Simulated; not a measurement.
## Run report: Ge7SbTe8, geometry relaxation (part 1 of 4)

- system: Ge7SbTe8 (R3m, 16 atoms in the cell)
- method: DFT PBE+D3(BJ), scalar-relativistic, plane waves, PAW, no spin polarisation

The structure was built on a prototype by a generator; it need not be a known phase.

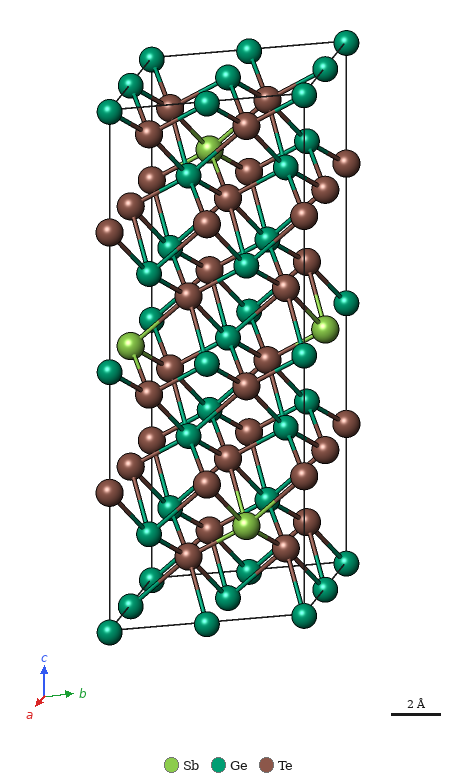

Figure 1. The starting structure (ball-and-stick view of the cell 3 times as large as that of the calculation, set on its symmetry axes, seen slightly off an axis). Near neighbours in the crystal (not all of them lie inside the picture): Sb has 6 Te at 2.83 to 3.32 Å; Ge has 6 Te at 2.83 to 3.32 Å; Te has 6 Ge at 2.83 to 3.32 Å; Te has 5 Ge at 2.83 to 3.32 Å and 1 Sb at 2.83 to 3.32 Å.

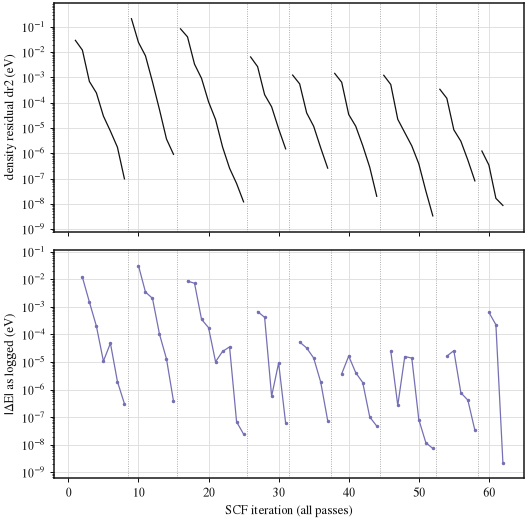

Figure 2. Convergence of the self-consistent field: density residual dr2 and size of the energy change against the SCF iteration. The dotted lines part the SCF passes of the relaxation: geometry steps, rejected trials and re-solves on a re-selected basis. The 9 passes take 4 to 10 iterations each, 62 in all.

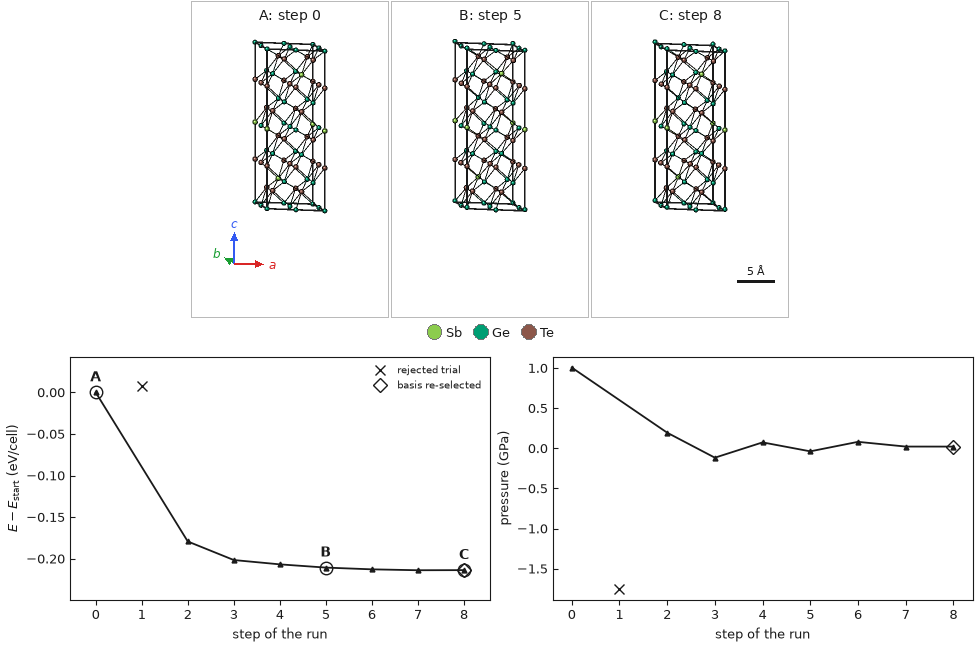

Figure 3. Frames of the relaxation (ball-and-stick view of the cell 3 times as large as that of the calculation, set on its symmetry axes (origin shifted), seen slightly off an axis) above the curves, on which the letters mark them (the first geometry is step 0 here and step 1 in the log).

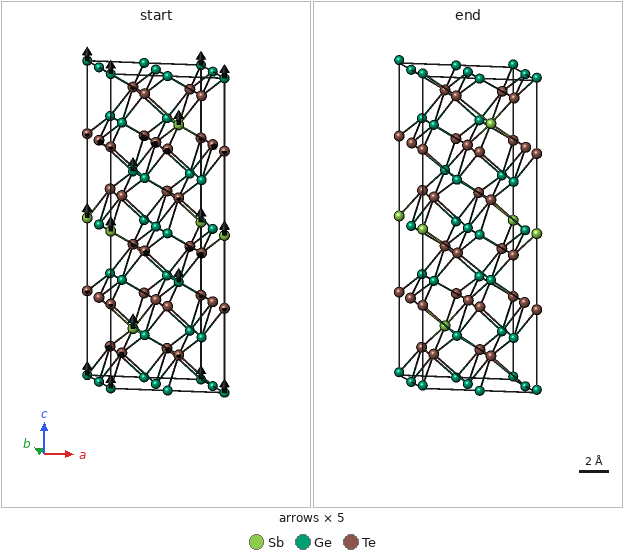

Figure 4. Before (left) and after (right) the relaxation, at one scale (ball-and-stick view of the cell 3 times as large as that of the calculation, set on its symmetry axes (origin shifted), seen slightly off an axis). The black arrows give the displacements (without the part carried along by the change of the cell), magnified 5 times. The largest move relative to the cell is that of Sb1, 0.22 Å. By element the largest moves are Sb 0.22 Å, Ge 0.20 Å, Te 0.09 Å. Cell: a = b 8.429 → 8.452 Å (+0.3 %), c 22.210 → 22.047 Å (−0.7 %). Volume −0.2 %. Distances before and after: Ge8–Te11 3.319 → 3.091 Å, Sb1–Te11 2.830 → 3.031 Å, Sb1–Te10 3.319 → 3.196 Å, Ge8–Te10 2.830 → 2.910 Å. Among the angles that change: Te10–Sb1–Te15 167.9° → 175.5°, Sb1–Te11–Ge8 167.9° → 175.3°, Te10–Ge8–Te15 167.9° → 174.9°. The space group stays R3m (No. 160). After 7 geometry steps the energy has fallen by 0.214 eV per cell of the calculation. Largest force component: 1.1 eV/Å at the start, 0.013 eV/Å at the end. Pressure: 1.01 GPa at the start and 0.02 GPa at the end. The line search rejected the trial step at point 1 (counted from 0) and went back. A last SCF at the same geometry on a re-selected plane-wave basis shifts the energy by +0.1 meV per cell of the calculation. (Atoms are counted from 1 in the order of the input.)

The input that produced these results follows, with the program's output.

## Input file
```yaml
crystal:
  lattice:
    - [-4.21467234, 7.30002663, 0.0]
    - [-8.42934468, 0.0, 0.0]
    - [-4.21467234, 2.43334221, 7.40316882]
  atoms:
    - { symbol: Sb, position: [0.5038884, 0.0038884, 0.48833479] }
    - { symbol: Ge, position: [0.0038884, 0.0038884, 0.48833478] }
    - { symbol: Ge, position: [0.5038884, 0.0038884, 0.98833478] }
    - { symbol: Ge, position: [0.0038884, 0.0038884, 0.98833478] }
    - { symbol: Ge, position: [0.5038884, 0.5038884, 0.48833479] }
    - { symbol: Ge, position: [0.0038884, 0.5038884, 0.48833479] }
    - { symbol: Ge, position: [0.5038884, 0.5038884, 0.98833479] }
    - { symbol: Ge, position: [0.0038884, 0.5038884, 0.98833478] }
    - { symbol: Te, position: [0.7356116, 0.2356116, 0.79316522] }
    - { symbol: Te, position: [0.2356116, 0.2356116, 0.79316522] }
    - { symbol: Te, position: [0.7356116, 0.2356116, 0.29316522] }
    - { symbol: Te, position: [0.2356116, 0.2356116, 0.29316522] }
    - { symbol: Te, position: [0.7356116, 0.7356116, 0.79316521] }
    - { symbol: Te, position: [0.2356116, 0.7356116, 0.79316522] }
    - { symbol: Te, position: [0.7356116, 0.7356116, 0.29316522] }
    - { symbol: Te, position: [0.2356116, 0.7356116, 0.29316522] }
basis:
  ecutwfc: 420
kpoints:
  mp_grid: { grid: [3, 3, 6] }
hamiltonian:
  xc: pbe
  dispersion: d3bj
scf:
  occupations: { method: gaussian, width: 0.1 }
output:
  forces: true
  stress: true
  eigenvalues: true
relax:
  adjacent_minimum: "off"
  f_tol: 0.05
  max_steps: 80
  cell: { stress_tol: 0.5 }
```

Launch command:
```bash
dft run input.yaml --threads 4 --pin off --max-ram 10240MiB --backend cpu --events-out ev --progress --plain --runs-dir out
```

## The program's output
```
Engine: dft, x86_64-unknown-linux-gnu
Pseudopotentials: kind: paw
Pseudopotential: Sb, paw, valence charge 15, recommended cutoff 420 eV (normal), Sb.paw
Pseudopotential: Ge, paw, valence charge 14, recommended cutoff 420 eV (normal), Ge.paw
Pseudopotential: Te, paw, valence charge 16, recommended cutoff 420 eV (normal), Te.paw
Functional definition: PBE
  parameter kappa = 0.804
  parameter beta = 0.06672455060314922
  exchange = pbe_x(kappa = kappa, mu = beta*pi^2/3)
  correlation = pbe_c(beta = beta)
Crystal: 16 atoms, lattice volume = 455.550 Å³
Basis set: ecut = 420 eV, 8911 PW (Γ), exchange–correlation on 120×120×120 points (8 copies of the dense FFT grid, shifted against one another)
Bands: 145, of which v1, the nominal top of the filled ones, is band 121 counted from 1 (120 counted from 0)
Symmetry: 6 space group operations
Space group: R3m (ITA 160), of the structure as read, at distance tolerance 7.7e-5 Å
k-points: 12 of 54 (time reversal used)
Non-local potential: Sb, projectors of the file, l = 0: 2, l = 1: 2, l = 2: 2, l = 3: 2
Non-local potential: Ge, projectors of the file, l = 0: 2, l = 1: 2, l = 2: 3, l = 3: 1
Non-local potential: Te, projectors of the file, l = 0: 2, l = 1: 2, l = 2: 2, l = 3: 2
PAW form: soft (Blöchl's): semilocal exchange-correlation on the pseudo side does not see the compensation charge
PAW one-centre angular grid: Sb, 590 points (default); XC on 64 Gauss nodes
PAW one-centre angular grid: Ge, 590 points (default); XC on 64 Gauss nodes
PAW one-centre angular grid: Te, 590 points (default); XC on 64 Gauss nodes
Initial density: superposition of atomic densities (neutral atoms: chi_scale 0, normalization atom), corrected by the library's trained network
Initial wavefunctions: pseudopotential atomic-orbital guess
Functional: x = pbe(κ = 0.804, μ = 0.2195149727645171), c = pbe(β = 0.06672455060314922)
SCF iter   1: F=—  HF=-92396.124321 eV  |F-HF|=—  |Δ(HF+E_count)|=         —  Δρ=1.76e-3  dr2=2.94e-2  ethr=1.77e-3  ⟨swp⟩=6.8  Hψ=6745  notcnv=0  defer=1
preconditioner: auto → Kerker (q_TF=auto, 2.454 Å⁻¹)  [metal: Δε(μ)=0.093 eV  Ē_g=8.350 eV  σ=0.100 eV  W_gap=0.45  n_scr=118 (ndim 8)  ℏωp=15.7 eV  f_vac=0.009  D(μ)=8.49/eV (n_scr^D=58)]
SCF iter   2: F=—  HF=-92396.112276 eV  |F-HF|=—  |Δ(HF+E_count)|=   1.20e-2  Δρ=1.07e-3  dr2=1.21e-2  ethr=1.22e-5  ⟨swp⟩=2.0  Hψ=2972  notcnv=0  defer=4
SCF iter   3: F=—  HF=-92396.110775 eV  |F-HF|=—  |Δ(HF+E_count)|=   1.50e-3  Δρ=2.87e-4  dr2=6.93e-4  ethr=5.01e-6  ⟨swp⟩=2.0  Hψ=2539  notcnv=0  defer=4
SCF iter   4: F=—  HF=-92396.110576 eV  |F-HF|=—  |Δ(HF+E_count)|=   2.00e-4  Δρ=1.48e-4  dr2=2.45e-4  ethr=2.88e-7  ⟨swp⟩=2.0  Hψ=2512  notcnv=0  defer=4
SCF iter   5: F=—  HF=-92396.110565 eV  |F-HF|=—  |Δ(HF+E_count)|=   1.08e-5  Δρ=5.21e-5  dr2=2.97e-5  ethr=1.02e-7  ⟨swp⟩=2.0  Hψ=2540  notcnv=0  defer=4
SCF iter   6: F=—  HF=-92396.110613 eV  |F-HF|=—  |Δ(HF+E_count)|=   4.83e-5  Δρ=3.39e-5  dr2=7.52e-6  ethr=1.23e-8  ⟨swp⟩=2.0  Hψ=2482  notcnv=0  defer=4
SCF iter   7: F=—  HF=-92396.110611 eV  |F-HF|=—  |Δ(HF+E_count)|=   1.97e-6  Δρ=1.35e-5  dr2=1.74e-6  ethr=3.12e-9  ⟨swp⟩=2.0  Hψ=2538  notcnv=0  defer=4
SCF iter   8: F=-92396.110611 eV  HF=-92396.110611 eV  |F-HF|=3.32e-9  |Δ(HF+E_count)|=   3.07e-7  Δρ=3.46e-6  dr2=9.73e-8  ethr=4.15e-11  ⟨swp⟩=9.2  Hψ=9111  notcnv=0
WARN: dispersion: an atom stands within reach of a switch of its C6 between two reference coordination numbers of its element: through that C6 alone, e_disp changes by 0.025 eV or more while the distances to its neighbours run over a stretch of 0.05 Å that contains this geometry (sites counted from 0 in the run's list of atoms or, in a supercell that it derives, in that cell's: here a list of 16) — site 1 (Ge): coordination number 3.312 (about 3.03 to 3.59 with every neighbour 0.05 Å farther or nearer), switch near 3.408 between the references 2.919 (weight 0.68) and 3.897 (weight 0.32), e_disp changing by some 0.04 eV; site 2 (Ge): coordination number 3.304 (about 3.03 to 3.58 with every neighbour 0.05 Å farther or nearer), switch near 3.408 between the references 2.919 (weight 0.69) and 3.897 (weight 0.31), e_disp changing by some 0.04 eV; site 3 (Ge): coordination number 3.304 (about 3.03 to 3.58 with every neighbour 0.05 Å farther or nearer), switch near 3.408 between the references 2.919 (weight 0.69) and 3.897 (weight 0.31), e_disp changing by some 0.04 eV; site 4 (Ge): coordination number 3.312 (about 3.03 to 3.59 with every neighbour 0.05 Å farther or nearer), switch near 3.408 between the references 2.919 (weight 0.68) and 3.897 (weight 0.32), e_disp changing by some 0.04 eV; and 3 more; some 0.27 eV in sum. This is how the published method behaves, and the energy and the forces stay consistent. Where you compare this geometry's total energy with another's, compare their components.e_disp too, and, where the geometries are yours to choose, keep both on one side of the switch, which a site's coordination number tells: a relaxation that ends in reach of it can search the other side under relax.adjacent_minimum: search, except where no move that the cell, the constraints and the symmetry allow carries the atom there
SCF 1 converged in 8 iterations: F = -92396.110611 eV  dr2 = 9.73e-8
  greatest PAW one-centre occupation: 0.998 electrons in one spin orbital (limit 2), on the Ge atom at site 4 (counted from 0), in its partial waves of l = 2
relax step   1: F+E_penalty+E_count = -92396.11061146 eV  Δ(F+E_penalty+E_count) = +0.000e0 eV  max|allowed force component| = 1.117e0 eV/Å  Δτ_max = 0.0000 Å  P = +1.007 GPa  Ω = 455.550 Å³  (8 SCF iters, dr2 threshold 1.00e-7 eV, accepted)
Crystal: 16 atoms, lattice volume = 465.603 Å³
Basis set: ecut = 420 eV, 9013 PW (Γ), exchange–correlation on 120×120×120 points (8 copies of the dense FFT grid, shifted against one another)
Initial density: handed on by an earlier stage of this run
Initial wavefunctions: those handed on with the density
iter 1 solved again at ethr=8.59e-5 eV; its pass at ethr=3.10e-3 eV (dr2=2.07e-1 eV) is discarded
SCF iter   1: F=—  HF=-92396.140198 eV  |F-HF|=—  |Δ(HF+E_count)|=         —  Δρ=4.22e-3  dr2=2.11e-1  ethr=8.59e-5  ⟨swp⟩=1.8  Hψ=9214  notcnv=0
preconditioner: auto → LDOS  [metal: Δε(μ)=0.031 eV  Ē_g=8.185 eV  σ=0.100 eV  W_gap=0.17  n_scr=118 (ndim 8)  ℏωp=15.5 eV  f_vac=0.012  D(μ)=7.41/eV (n_scr^D=34)  β→1.0]
SCF iter   2: F=—  HF=-92396.108507 eV  |F-HF|=—  |Δ(HF+E_count)|=   3.17e-2  Δρ=1.88e-3  dr2=2.44e-2  ethr=8.59e-5  ⟨swp⟩=2.2  Hψ=3004  notcnv=0
SCF iter   3: F=—  HF=-92396.105050 eV  |F-HF|=—  |Δ(HF+E_count)|=   3.46e-3  Δρ=1.00e-3  dr2=7.19e-3  ethr=1.01e-5  ⟨swp⟩=2.0  Hψ=2969  notcnv=0
SCF iter   4: F=—  HF=-92396.103003 eV  |F-HF|=—  |Δ(HF+E_count)|=   2.05e-3  Δρ=2.63e-4  dr2=6.73e-4  ethr=2.98e-6  ⟨swp⟩=2.0  Hψ=2888  notcnv=0
SCF iter   5: F=—  HF=-92396.102900 eV  |F-HF|=—  |Δ(HF+E_count)|=   1.03e-4  Δρ=8.07e-5  dr2=5.34e-5  ethr=2.79e-7  ⟨swp⟩=2.0  Hψ=2713  notcnv=0
SCF iter   6: F=—  HF=-92396.102888 eV  |F-HF|=—  |Δ(HF+E_count)|=   1.30e-5  Δρ=1.85e-5  dr2=3.67e-6  ethr=2.22e-8  ⟨swp⟩=2.0  Hψ=2893  notcnv=0
SCF iter   7: F=-92396.102887 eV  HF=-92396.102888 eV  |F-HF|=7.08e-7  |Δ(HF+E_count)|=   3.83e-7  Δρ=7.87e-6  dr2=9.10e-7  ethr=6.64e-10  ⟨swp⟩=8.2  Hψ=7537  notcnv=0
WARN: dispersion: an atom stands within reach of a switch of its C6 between two reference coordination numbers of its element: through that C6 alone, e_disp changes by 0.025 eV or more while the distances to its neighbours run over a stretch of 0.05 Å that contains this geometry (sites counted from 0 in the run's list of atoms or, in a supercell that it derives, in that cell's: here a list of 16) — site 1 (Ge): coordination number 3.219 (about 2.92 to 3.52 with every neighbour 0.05 Å farther or nearer), switch near 3.408 between the references 2.919 (weight 0.81) and 3.897 (weight 0.19), e_disp changing by some 0.04 eV; site 2 (Ge): coordination number 3.161 (about 2.88 to 3.44 with every neighbour 0.05 Å farther or nearer), switch near 3.408 between the references 2.919 (weight 0.87) and 3.897 (weight 0.13), e_disp changing by some 0.03 eV; site 4 (Ge): coordination number 3.219 (about 2.92 to 3.52 with every neighbour 0.05 Å farther or nearer), switch near 3.408 between the references 2.919 (weight 0.81) and 3.897 (weight 0.19), e_disp changing by some 0.04 eV; site 5 (Ge): coordination number 3.219 (about 2.92 to 3.52 with every neighbour 0.05 Å farther or nearer), switch near 3.408 between the references 2.919 (weight 0.81) and 3.897 (weight 0.19), e_disp changing by some 0.04 eV; and 2 more; some 0.22 eV in sum. This is how the published method behaves, and the energy and the forces stay consistent. Where you compare this geometry's total energy with another's, compare their components.e_disp too, and, where the geometries are yours to choose, keep both on one side of the switch, which a site's coordination number tells: a relaxation that ends in reach of it can search the other side under relax.adjacent_minimum: search, except where no move that the cell, the constraints and the symmetry allow carries the atom there
SCF 2 converged in 7 iterations: F = -92396.102887 eV  dr2 = 9.10e-7
[... from here on the iterations of each SCF are left out, up to the last one ...]
relax step   2: F+E_penalty+E_count = -92396.10288719 eV  Δ(F+E_penalty+E_count) = +7.724e-3 eV  max|allowed force component| = 5.648e-1 eV/Å  Δτ_max = 0.1891 Å  P = -1.749 GPa  Ω = 465.603 Å³  energy of the carried Pulay correction = -1.632e-3 eV  (7 SCF iters, dr2 threshold 1.60e-6 eV, rejected (line search))
Crystal: 16 atoms, lattice volume = 457.360 Å³
Basis set: ecut = 420 eV, 8941 PW (Γ), exchange–correlation on 120×120×120 points (8 copies of the dense FFT grid, shifted against one another)
preconditioner: auto → Kerker (q_TF=auto, 2.452 Å⁻¹)  [metal: Δε(μ)=0.058 eV  Ē_g=8.288 eV  σ=0.100 eV  W_gap=0.32  n_scr=118 (ndim 8)  ℏωp=15.6 eV  f_vac=0.007  D(μ)=8.02/eV (n_scr^D=52)]
WARN: dispersion: an atom stands within reach of a switch of its C6 between two reference coordination numbers of its element: through that C6 alone, e_disp changes by 0.025 eV or more while the distances to its neighbours run over a stretch of 0.05 Å that contains this geometry (sites counted from 0 in the run's list of atoms or, in a supercell that it derives, in that cell's: here a list of 16) — site 1 (Ge): coordination number 3.296 (about 3.01 to 3.58 with every neighbour 0.05 Å farther or nearer), switch near 3.408 between the references 2.919 (weight 0.71) and 3.897 (weight 0.29), e_disp changing by some 0.04 eV; site 2 (Ge): coordination number 3.295 (about 3.01 to 3.58 with every neighbour 0.05 Å farther or nearer), switch near 3.408 between the references 2.919 (weight 0.71) and 3.897 (weight 0.29), e_disp changing by some 0.04 eV; site 3 (Ge): coordination number 3.295 (about 3.01 to 3.58 with every neighbour 0.05 Å farther or nearer), switch near 3.408 between the references 2.919 (weight 0.71) and 3.897 (weight 0.29), e_disp changing by some 0.04 eV; site 4 (Ge): coordination number 3.296 (about 3.01 to 3.58 with every neighbour 0.05 Å farther or nearer), switch near 3.408 between the references 2.919 (weight 0.71) and 3.897 (weight 0.29), e_disp changing by some 0.04 eV; and 3 more; some 0.28 eV in sum. This is how the published method behaves, and the energy and the forces stay consistent. Where you compare this geometry's total energy with another's, compare their components.e_disp too, and, where the geometries are yours to choose, keep both on one side of the switch, which a site's coordination number tells: a relaxation that ends in reach of it can search the other side under relax.adjacent_minimum: search, except where no move that the cell, the constraints and the symmetry allow carries the atom there
SCF 3 converged in 10 iterations: F = -92396.289853 eV  dr2 = 1.20e-8
relax step   3: F+E_penalty+E_count = -92396.28985308 eV  Δ(F+E_penalty+E_count) = -1.792e-1 eV  max|allowed force component| = 3.082e-1 eV/Å  Δτ_max = 0.0921 Å  P = +0.195 GPa  Ω = 457.360 Å³  energy of the carried Pulay correction = -2.964e-4 eV  (10 SCF iters, accepted)
```

The PBE+D3(BJ) cell relaxation behind this (16 atoms in its input) took 5 min of wall time on 4 threads of Intel Xeon Platinum 8375C (Ice Lake), with a peak memory of 2 GiB. The host was shared with other jobs. The program was a development build.
